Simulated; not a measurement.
# Geometry relaxation, with input and output: O$_{3}$ (charge +1)

- system: O$_{3}$, charge +1, multiplicity 2
- method: r2SCAN/def2-SVP, UKS

The geometry comes from this level: PBE0-D4/def2-TZVP.

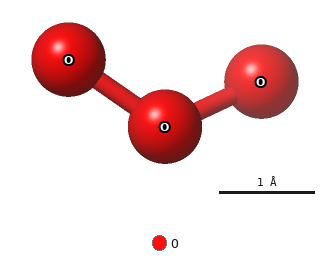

Fig. 1: The structure as given in the input (ball-and-stick view, seen at a tilt).

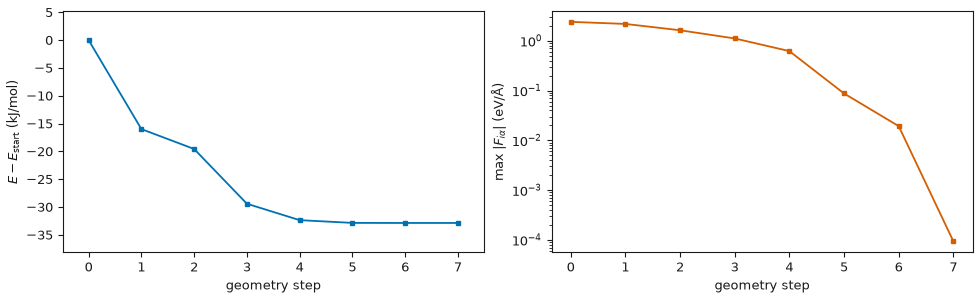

Fig. 2: Progress of the relaxation, step by step (the first geometry is step 0 here and step 1 in the log).

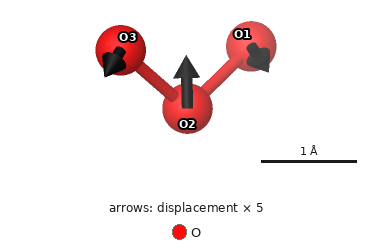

Fig. 3: The starting structure with the displacements as black arrows, magnified 5 times (ball-and-stick view, seen at a tilt). The two geometries are laid on each other by the best rigid fit. The largest move after the best rigid fit is that of O2, 0.11 Å. Among the contacts that change: O1–O2 1.238 → 1.211 Å. Among the angles that change: O1–O2–O3 118.4° → 134.9°. Over 7 geometry steps the energy falls by 32.9 kJ/mol. The largest force component goes from 2.4 to under 0.0001 eV/Å. (Atoms are counted from 1 in the order of the input.)

These pictures come from the run below.

Input
```yaml
crystal:
  periodic: [false, false, false]
  atoms:
    - {symbol: O, position_ang: [0.848700, -0.535900, 0.409500]}
    - {symbol: O, position_ang: [-0.228900, -0.317600, -0.159400]}
    - {symbol: O, position_ang: [-0.619800, 0.853500, -0.250100]}
basis:
  gaussian: {orbitals: def2-SVP}
total_charge: 1
magnetization: {spin_polarized: true, initial_magnetization: 1}
hamiltonian: {xc: {name: r2SCAN}}
relax: {}
```

Launch command:
```bash
dft run molecule.yaml --threads 1 --pin off --max-ram 3480MiB --events-out events.jsonl --progress --plain --runs-dir runs
```

Output
```
The last accepted step is kept in runs//last_step.txt (removed where the run ends without a failure and the disk answers)
Functional definition: r2SCAN
  name "r2SCAN"
  parameter k0 = 0.174
  parameter k1 = 0.065
  parameter a1 = 4.9479
  exchange = r2scan_x(k0 = k0, k1 = k1, a1 = a1)
  correlation = r2scan_c
429 factors; their error is unknown
mean field evaluation 1: about -6111.6705 eV, gradient 2.3e1 eV
mean field evaluation 2: about -6108.0289 eV, gradient 4.1e1 eV
mean field evaluation 4: about -6106.7847 eV, gradient 4.0e1 eV
mean field evaluation 8: about -6113.5271 eV, gradient 1.3e-1 eV
mean field evaluation 16: about -6113.5791 eV, gradient 1.5e-1 eV
mean field evaluation 32: about -6113.5820 eV, gradient 9.2e-2 eV
mean field -6113.58257458 eV, -224.6700156809 hartree, gradient 1.8e-5 eV, S^2 0.986875; 7 other end points of the search recorded, 0 dependent functions left out
the calculation of the forces begins
reference -6113.58257659 eV, -224.6700157547 hartree; 12, 11 occupied and 30, 31 virtual orbitals, 429 factors
relax step   1: F+E_penalty+E_count = -6113.58257458 eV  Δ(F+E_penalty+E_count) = +0.000e0 eV  max|allowed force component| = 2.399e0 eV/Å  Δτ_max = 0.0000 Å  (246 SCF iters, accepted)
these checks for a lower state are left out or cut short: starts, cluster_reference, orbital_swaps, neighbouring_geometries, increment
429 factors; their error is unknown
mean field evaluation 64: about -6113.7483 eV, gradient 2.8e-3 eV
mean field -6113.74830136 eV, -224.6761060274 hartree, gradient 1.2e-5 eV, S^2 0.961310; 1 other end points of the search recorded, 0 dependent functions left out
the calculation of the forces begins
reference -6113.74830337 eV, -224.6761061013 hartree; 12, 11 occupied and 30, 31 virtual orbitals, 429 factors
relax step   2: F+E_penalty+E_count = -6113.74830136 eV  Δ(F+E_penalty+E_count) = -1.657e-1 eV  max|allowed force component| = 2.178e0 eV/Å  Δτ_max = 0.0380 Å  (128 SCF iters, accepted)
these checks for a lower state are left out or cut short: starts, cluster_reference, orbital_swaps, neighbouring_geometries, increment
429 factors; their error is unknown
mean field evaluation 96: about -6113.7854 eV, gradient 2.4e-5 eV
mean field -6113.78539724 eV, -224.6774692759 hartree, gradient 2.5e-6 eV, S^2 0.818008; 1 other end points of the search recorded, 0 dependent functions left out
the calculation of the forces begins
reference -6113.78539928 eV, -224.6774693508 hartree; 12, 11 occupied and 30, 31 virtual orbitals, 429 factors
relax step   3: F+E_penalty+E_count = -6113.78539724 eV  Δ(F+E_penalty+E_count) = -3.710e-2 eV  max|allowed force component| = 1.626e0 eV/Å  Δτ_max = 0.1191 Å  (94 SCF iters, accepted)
these checks for a lower state are left out or cut short: starts, cluster_reference, orbital_swaps, neighbouring_geometries, increment
429 factors; their error is unknown
mean field -6113.88735536 eV, -224.6812161679 hartree, gradient 1.8e-5 eV, S^2 0.829574; 0 other end points of the search recorded, 0 dependent functions left out
the calculation of the forces begins
reference -6113.88735739 eV, -224.6812162423 hartree; 12, 11 occupied and 30, 31 virtual orbitals, 429 factors
relax step   4: F+E_penalty+E_count = -6113.88735536 eV  Δ(F+E_penalty+E_count) = -1.020e-1 eV  max|allowed force component| = 1.113e0 eV/Å  Δτ_max = 0.0508 Å  (60 SCF iters, accepted)
these checks for a lower state are left out or cut short: starts, cluster_reference, orbital_swaps, neighbouring_geometries, increment
429 factors; their error is unknown
mean field evaluation 128: about -6113.9179 eV, gradient 1.0e-2 eV
mean field -6113.91795555 eV, -224.6823407039 hartree, gradient 2.9e-6 eV, S^2 0.757028; 0 other end points of the search recorded, 0 dependent functions left out
the calculation of the forces begins
reference -6113.91795756 eV, -224.6823407778 hartree; 12, 11 occupied and 30, 31 virtual orbitals, 429 factors
relax step   5: F+E_penalty+E_count = -6113.91795555 eV  Δ(F+E_penalty+E_count) = -3.060e-2 eV  max|allowed force component| = 6.201e-1 eV/Å  Δτ_max = 0.0210 Å  (77 SCF iters, accepted)
these checks for a lower state are left out or cut short: starts, cluster_reference, orbital_swaps, neighbouring_geometries, increment
429 factors; their error is unknown
mean field -6113.92307691 eV, -224.6825289104 hartree, gradient 1.3e-6 eV, S^2 0.754946; 0 other end points of the search recorded, 0 dependent functions left out
the calculation of the forces begins
reference -6113.92307892 eV, -224.6825289844 hartree; 12, 11 occupied and 30, 31 virtual orbitals, 429 factors
relax step   6: F+E_penalty+E_count = -6113.92307691 eV  Δ(F+E_penalty+E_count) = -5.121e-3 eV  max|allowed force component| = 8.741e-2 eV/Å  Δτ_max = 0.0084 Å  (104 SCF iters, accepted)
these checks for a lower state are left out or cut short: starts, cluster_reference, orbital_swaps, neighbouring_geometries, increment
429 factors; their error is unknown
mean field evaluation 160: about -6113.9341 eV, gradient 4.0e-4 eV
mean field -6113.92320126 eV, -224.6825334802 hartree, gradient 4.4e-6 eV, S^2 0.754877; 0 other end points of the search recorded, 0 dependent functions left out
the calculation of the forces begins
reference -6113.92320327 eV, -224.6825335542 hartree; 12, 11 occupied and 30, 31 virtual orbitals, 429 factors
relax step   7: F+E_penalty+E_count = -6113.92320126 eV  Δ(F+E_penalty+E_count) = -1.243e-4 eV  max|allowed force component| = 1.929e-2 eV/Å  Δτ_max = 0.0017 Å  (57 SCF iters, accepted)
these checks for a lower state are left out or cut short: starts, cluster_reference, orbital_swaps, neighbouring_geometries, increment
429 factors; their error is unknown
mean field -6113.92320916 eV, -224.6825337705 hartree, gradient 9.4e-6 eV, S^2 0.754888; 0 other end points of the search recorded, 0 dependent functions left out
the calculation of the forces begins
reference -6113.92321117 eV, -224.6825338444 hartree; 12, 11 occupied and 30, 31 virtual orbitals, 429 factors
relax step   8: F+E_penalty+E_count = -6113.92320916 eV  Δ(F+E_penalty+E_count) = -7.898e-6 eV  max|allowed force component| = 9.392e-5 eV/Å  Δτ_max = 0.0003 Å  (46 SCF iters, accepted)
429 factors; their error is unknown
mean field evaluation 192: about -6113.9340 eV, gradient 1.4e-1 eV
mean field evaluation 224: about -6113.9232 eV, gradient 9.4e-6 eV
mean field -6113.92320916 eV, -224.6825337705 hartree, gradient 9.4e-6 eV, S^2 0.754888; 4 other end points of the search recorded, 0 dependent functions left out
the calculation of the forces begins
reference -6113.92321117 eV, -224.6825338444 hartree; 12, 11 occupied and 30, 31 virtual orbitals, 429 factors
Total energy: -6113.92321117 eV, -224.6825338444 hartree
Atom 0 at     0.856417    -0.614194     0.405446 Å, force    -0.000036    -0.000047    -0.000025 eV/Å
Atom 1 at    -0.167421    -0.232524    -0.116612 Å, force     0.000071     0.000094     0.000049 eV/Å
Atom 2 at    -0.688996     0.846718    -0.288834 Å, force    -0.000035    -0.000047    -0.000024 eV/Å
Dipole moment:    -0.001078    -0.001497    -0.000751 e Å
```

Trajectory as extended XYZ (Å, eV, eV/Å), 8 frames, from step=1 to step=8
```
3
Properties=species:S:1:pos:R:3:forces:R:3 step=1 energy=-6113.58258
O     0.8487   -0.5359    0.4095    1.2358  -1.8236   0.4857
O    -0.2289   -0.3176   -0.1594    0.0200   2.3985   0.2651
O    -0.6198    0.8535   -0.2501   -1.2558  -0.5749  -0.7508
3
Properties=species:S:1:pos:R:3:forces:R:3 step=2 energy=-6113.74830
O     0.8663   -0.5690    0.4157   -0.2299  -1.0655  -0.2392
O    -0.2172   -0.2913   -0.1502    0.8707   2.1778   0.7091
O    -0.6492    0.8602   -0.2655   -0.6408  -1.1123  -0.4699
3
Properties=species:S:1:pos:R:3:forces:R:3 step=3 energy=-6113.78540
O     0.8934   -0.6651    0.4204   -1.6257   1.5580  -0.7281
O    -0.1613   -0.1945   -0.1092    0.4388  -0.9044   0.1453
O    -0.7321    0.8596   -0.3112    1.1869  -0.6535   0.5828
3
Properties=species:S:1:pos:R:3:forces:R:3 step=4 energy=-6113.88735
O     0.8774   -0.6209    0.4163   -1.1134   0.3986  -0.5695
O    -0.1844   -0.2364   -0.1263    0.7712   0.3465   0.4604
O    -0.6930    0.8573   -0.2899    0.3422  -0.7451   0.1090
3
Properties=species:S:1:pos:R:3:forces:R:3 step=5 energy=-6113.91796
O     0.8593   -0.6160    0.4069   -0.2119   0.1082  -0.1050
O    -0.1721   -0.2255   -0.1185    0.4319  -0.6201   0.1716
O    -0.6872    0.8415   -0.2884   -0.2200   0.5119  -0.0667
3
Properties=species:S:1:pos:R:3:forces:R:3 step=6 energy=-6113.92308
O     0.8574   -0.6142    0.4060   -0.0874   0.0198  -0.0459
O    -0.1685   -0.2331   -0.1173    0.0769   0.0270   0.0451
O    -0.6889    0.8473   -0.2887    0.0106  -0.0469   0.0008
3
Properties=species:S:1:pos:R:3:forces:R:3 step=7 energy=-6113.92320
O     0.8562   -0.6142    0.4053    0.0186  -0.0045   0.0098
O    -0.1673   -0.2323   -0.1165   -0.0117  -0.0148  -0.0080
O    -0.6890    0.8465   -0.2888   -0.0070   0.0193  -0.0018
3
Properties=species:S:1:pos:R:3:forces:R:3 step=8 energy=-6113.92321
O     0.8564   -0.6142    0.4054    0.0000   0.0000   0.0000
O    -0.1674   -0.2325   -0.1166    0.0001   0.0001   0.0000
O    -0.6890    0.8467   -0.2888    0.0000   0.0000   0.0000
```

Results in brief

| quantity | value |
| --- | --- |
| outcome | converged |
| total energy | −224.682534 hartree |
| basis functions | 42 |
| largest force | 0.000 eV/Å |
| ⟨S²⟩ | 0.755 |
| SCF solution under orbital rotations | stable |
| hardware | 1 thread of Arm Neoverse V2, 24 GiB of memory available, shared host |
| wall time | 36 s |
| peak memory | 0.12 GiB |
